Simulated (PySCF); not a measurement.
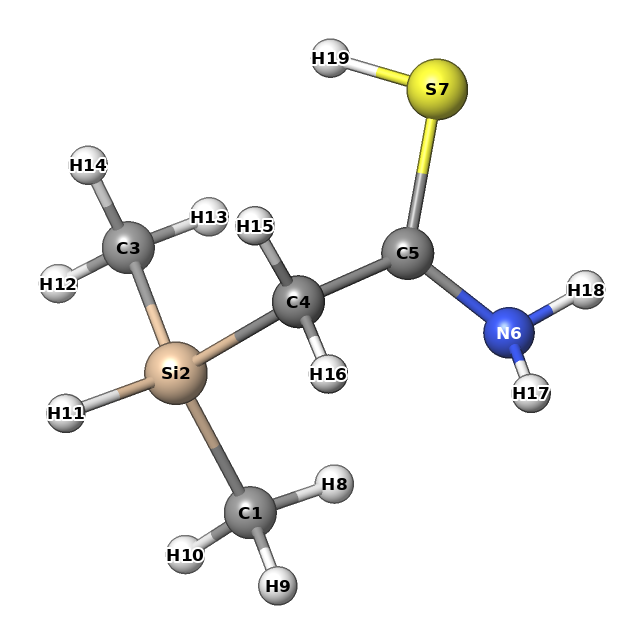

Charge 0, doublet. The geometry was computed by an optimisation with GFN2-xTB. No frequency run is at hand to confirm it as a minimum. Computed with UKS B3LYP, pcH-1 on C H N S Si, non-relativistic (PySCF 2.14.0). Fermi-contact and spin-dipolar terms alone, no spin-orbit part.

> Which nucleus has the largest dipolar (anisotropic) hyperfine coupling?

13C at C5: principal values −67.3, −67.0, 134.3 MHz.

List the isotropic and dipolar parts for the nuclei with the largest dipolar parts, one of each equivalent set.

```
atom  isotope  a_iso (MHz)   dipolar part (MHz)
  C5      13C        165.0  −67.3, −67.0, 134.3
  S7      33S         −4.8    −12.8, −9.4, 22.2
  N6      14N         26.1     −8.7, −7.7, 16.4
 H18       1H        −10.4     −8.7, −5.6, 14.3
 H17       1H         64.1     −9.0, −5.2, 14.2
 Si2     29Si        −75.5      −10.4, 4.9, 5.4
 H15       1H         13.6      −3.7, −3.3, 7.0
 H19       1H         55.5      −4.4, −2.6, 7.0
```

The geometry is semi-empirical. Around Si such bond lengths and angles can be off by a tenth of an ångström or more and by several degrees, and values that hang on the shape move with them.

Run time: the PySCF run behind this (19 atoms in its input) took 1.8 min (wall time) on one thread of Arm Neoverse V2, with a peak memory of 1.1 GiB. The host was shared, so the time is rough.
